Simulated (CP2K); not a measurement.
**GFN1-xTB run of BHClOF (SMILES OB(F)Cl)**

What is the vertical electron affinity of BHClOF at GFN1-xTB? 

The calculation is run with CP2K 2026.2.

2 further runs of the same task are left out: 2 set aside as unsound or not needed.

## Step 1: The system as given

The species is BHClOF (5 atoms), meant as a singlet with charge 0. As SMILES, `OB(F)Cl`. The shape is that of a GFN2-xTB optimisation. This is one conformer, not always the lowest.

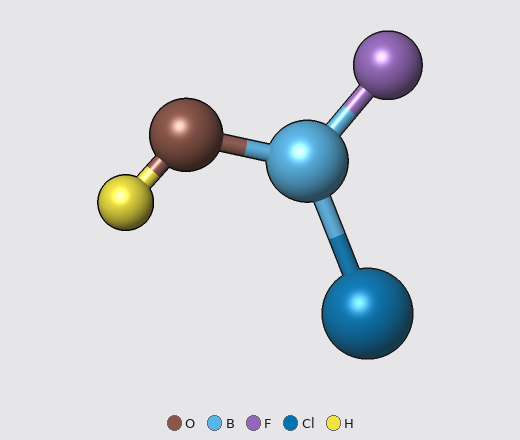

Viewed from a chosen angle; oxygen brown, boron blue, fluorine purple, chlorine blue, hydrogen yellow.

## Step 2: Energy and gradient at GFN1-xTB

Contents of run.inp:

```
&GLOBAL
 PROJECT_NAME run
 RUN_TYPE ENERGY_FORCE
 PRINT_LEVEL MEDIUM
&END

&FORCE_EVAL
 METHOD QS
 &DFT
  # Quickstep
  &QS
   METHOD XTB
   EPS_DEFAULT 1.0E-10
   &XTB
    GFN_TYPE 1
    CHECK_ATOMIC_CHARGES F
   &END
  &END
  # isolated system
  &POISSON
   PERIODIC NONE
   POISSON_SOLVER ANALYTIC
  &END
  # SCF settings
  &SCF
   SCF_GUESS ATOMIC
   EPS_SCF 1.0E-06
   MAX_SCF 150
   ADDED_MOS 4
   &DIAGONALIZATION
    ALGORITHM STANDARD
   &END
   &MIXING
    METHOD DIRECT_P_MIXING
    ALPHA 0.4
   &END
  &END
  # extra output
  &PRINT
   &MOMENTS
    PERIODIC F
    REFERENCE COM
    MAX_MOMENT 1
   &END
   &MO ON
    ENERGIES T
    OCCUPATION_NUMBERS T
    NDIGITS 6
    &EACH
     QS_SCF 0
    &END
    ADD_LAST NUMERIC
   &END
   &HIRSHFELD OFF
   &END
  &END
 &END
 # structure
 &SUBSYS
  # box in angstrom
  &CELL
   ABC 9.9 11 9.7
   PERIODIC NONE
  &END
  &COORD
   O      5.813780     6.236230     5.278885
   B      5.330770     5.022900     5.064915
   F      5.887130     4.013080     5.710635
   Cl     4.012870     4.665810     3.989365
   H      5.428300     6.986920     4.826675
  &END
 &END
 &PRINT
  &FORCES ON
  &END
 &END
&END
```

Run with:

```console
OMP_NUM_THREADS=1 cp2k.psmp -i run.inp -o run.out
```

The program printed, cut to the lines that bear on the results:

```text
CP2K| version string:                                       CP2K version 2026.2
[...]
 GLOBAL| Method name                                                        CP2K
[...]
 GLOBAL| Run type                                                   ENERGY_FORCE
[...]
                             - Atoms:                                          5
[...]
                             - Spherical basis functions:                     23
[...]
 Number of electrons:                                                         24
[...]
     1 P_Mix/Diag. 0.40E+00    0.0     0.84848749       -15.9934126493 -1.60E+01
[...]
    13 DIIS/Diag.  0.12E-05    0.0     0.00000078       -16.1666106681 -1.92E-10
  *** SCF run converged in    13 steps ***
[...]
 TB_DIPOLE| Moment [Debye]         -0.51731671       2.15160850      -0.79311808
 TB_DIPOLE| Derivative [a.u.]       0.00000000       0.00000000       0.00000000
[...]
 ENERGY| Total FORCE_EVAL ( QS ) energy [hartree]            -16.166610668065399
 FORCES| Atomic forces [hartree/bohr]
 FORCES|   Atom     x               y               z               |f|
 FORCES|      1  5.24553494E-03  1.14880695E-02  2.71672110E-03   1.29178927E-02
 FORCES|      2 -2.16984217E-03 -4.37214703E-03 -1.21161163E-03   5.02910404E-03
 FORCES|      3  3.67110480E-03 -6.14416817E-03  4.17080314E-03   8.28392490E-03
 FORCES|      4 -6.21015381E-03 -1.26131829E-03 -5.10161148E-03   8.13531646E-03
 FORCES|      5 -5.36643758E-04  2.89563944E-04 -5.74301136E-04   8.37648850E-04
 FORCES| Sum    -1.04083409E-16  9.21029746E-17 -1.39862080E-17
 FORCES| Total atomic force                                       1.39685103E-16
[...]
```

Run time: 0.28 s. Hardware: 1 thread of Arm Neoverse V2, shared host.

## Step 3: The doublet anion

Contents of mol.inp:

```
&GLOBAL
  PROJECT_NAME mol
  RUN_TYPE ENERGY_FORCE
  PRINT_LEVEL MEDIUM
&END

&FORCE_EVAL
  METHOD QUICKSTEP
  &DFT
    CHARGE -1
    MULTIPLICITY 2
    UKS T
    # Quickstep
    &QS
      METHOD XTB
      EPS_DEFAULT 1.0E-10
      &XTB
        GFN_TYPE 1
        CHECK_ATOMIC_CHARGES F
      &END
    &END
    # no periodic images
    &POISSON
      PERIODIC NONE
      POISSON_SOLVER ANALYTIC
    &END
    # self-consistent field
    &SCF
      SCF_GUESS ATOMIC
      EPS_SCF 1.0E-06
      MAX_SCF 30
      &OT ON
        MINIMIZER DIIS
        PRECONDITIONER FULL_SINGLE_INVERSE
      &END
      &OUTER_SCF
        EPS_SCF 1.0E-06
        MAX_SCF 10
      &END
    &END
    &PRINT
      &MOMENTS
        PERIODIC F
        REFERENCE COM
        MAX_MOMENT 1
      &END
      &MO_CUBES
        NLUMO 5
        NHOMO -1
        WRITE_CUBE F
      &END
      &HIRSHFELD OFF
      &END
    &END
  &END
  &SUBSYS
    &CELL
      ABC [angstrom] 9.9 11 9.7
      PERIODIC NONE
    &END
    &COORD
      O      5.813780     6.236230     5.278885
      B      5.330770     5.022900     5.064915
      F      5.887130     4.013080     5.710635
      Cl     4.012870     4.665810     3.989365
      H      5.428300     6.986920     4.826675
    &END
  &END
  # extra output
  &PRINT
    &FORCES ON
    &END
  &END
&END
```

Run with:

```console
OMP_NUM_THREADS=1 cp2k.psmp -i mol.inp > mol.out 2>&1
```

The program printed, cut to the lines that bear on the results:

```text
CP2K| version string:                                       CP2K version 2026.2
[...]
 GLOBAL| Method name                                                        CP2K
[...]
 GLOBAL| Run type                                                   ENERGY_FORCE
[...]
                             - Atoms:                                          5
[...]
                             - Spherical basis functions:                     23
[...]
 Number of electrons:                                                         13
[...]
     1 OT DIIS     0.80E-01    0.0     0.04062688       -16.1484826571 -1.61E+01
[...]
    14 OT DIIS     0.80E-01    0.0     0.00000083       -16.2293154766 -1.63E-10
  *** SCF run converged in    14 steps ***
[...]
 TB_DIPOLE| Moment [Debye]         -0.12432425       1.37492488      -0.32820123
 TB_DIPOLE| Derivative [a.u.]       0.00000000       0.00000000       0.00000000
[...]
 ENERGY| Total FORCE_EVAL ( QS ) energy [hartree]            -16.229315476700432
 FORCES| Atomic forces [hartree/bohr]
 FORCES|   Atom     x               y               z               |f|
 FORCES|      1  5.40858432E-02  1.15265913E-01  1.78074728E-02   1.28563662E-01
 FORCES|      2 -5.09036350E-02 -3.20225097E-02 -1.87147470E-02   6.29830369E-02
 FORCES|      3  3.96644792E-02 -6.82561818E-02  3.94382630E-02   8.82471181E-02
 FORCES|      4 -3.87334991E-02 -1.06576220E-02 -3.74726344E-02   5.49369383E-02
 FORCES|      5 -4.11318820E-03 -4.32959954E-03 -1.05835434E-03   6.06497018E-03
 FORCES| Sum    -1.73472348E-17 -7.80625564E-18  2.58040117E-17
 FORCES| Total atomic force                                       3.20579351E-17
[...]
```

Run time: 2.1 s. Hardware: 1 thread of Arm Neoverse V2, shared host.

## Step 4: What came out

At GFN1-xTB:

| quantity | value |
| --- | --- |
| singlet BHClOF: total energy | -16.16661 Eh |
| singlet BHClOF: dipole moment (from atomic charges alone) | 2.35 D |
| singlet BHClOF: HOMO energy | -13.08 eV |
| singlet BHClOF: LUMO energy | -5.81 eV |
| singlet BHClOF: HOMO–LUMO gap | 7.27 eV |
| singlet BHClOF: dispersion energy | -2.74 kJ/mol |
| singlet BHClOF: largest force on an atom | 0.664 eV/Å |
| doublet anion: total energy | -16.22932 Eh |
| doublet anion: HOMO energy (highest over α and β) | 2.30 eV |
| doublet anion: dispersion energy | -2.74 kJ/mol |
| doublet anion: largest force on an atom | 6.611 eV/Å |
| vertical electron affinity (to the doublet anion) | 1.706 eV |

**Reading.** At fixed nuclei the extra electron is bound by 1.71 eV (39 kcal/mol). The largest force (singlet BHClOF) is 0.66 eV/Å: the shape isn't a stationary point for this species at this level. A minimal valence basis can't be trusted even for the sign of an electron affinity. xTB total energies overstate such differences by several eV unless an empirical shift is taken off; none is applied here. The dipole (singlet BHClOF) comes from point charges on the atoms alone, without atomic dipoles, so it is partial. The HOMO (doublet anion) lies at positive energy, 2.30 eV: the electron is unbound at this level or held by a compact basis; values depend on the basis.
